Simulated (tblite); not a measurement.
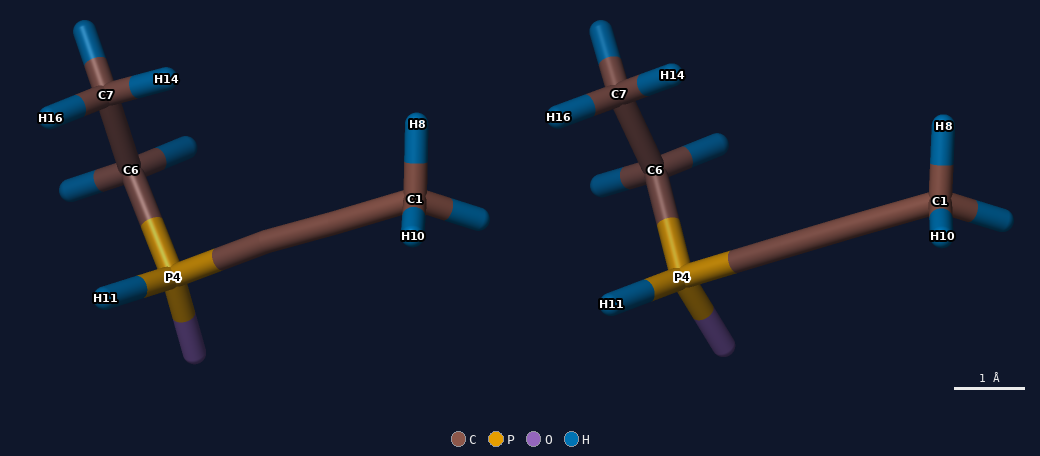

Two geometries of C$_{5}$H$_{9}$OP, drawn at one scale. One is the start of a relaxation, the other its converged end. The picture is a stick view, seen at a tilt.

Method: GFN2-xTB geometry optimisation, gas phase (tblite). 

**Which of the two is the end point?**

The left one is the relaxed one. Over 81 geometry steps the energy falls by 0.545 eV. The atom that moves furthest after the best rigid fit is an H atom (0.26 Å). Largest moves by element: H 0.26 Å, P 0.19 Å, O 0.18 Å, C 0.11 Å. Some distances before and after: C–P 1.849 → 1.765 Å, C–C 1.479 → 1.442 Å, O–P 1.493 → 1.464 Å, C–C 1.182 → 1.205 Å. Among the angles between lasting bonds that change: C–P–O 99.6° → 114.9°, C–P–H 112.4° → 104.3°, C–P–H 109.2° → 101.9°.
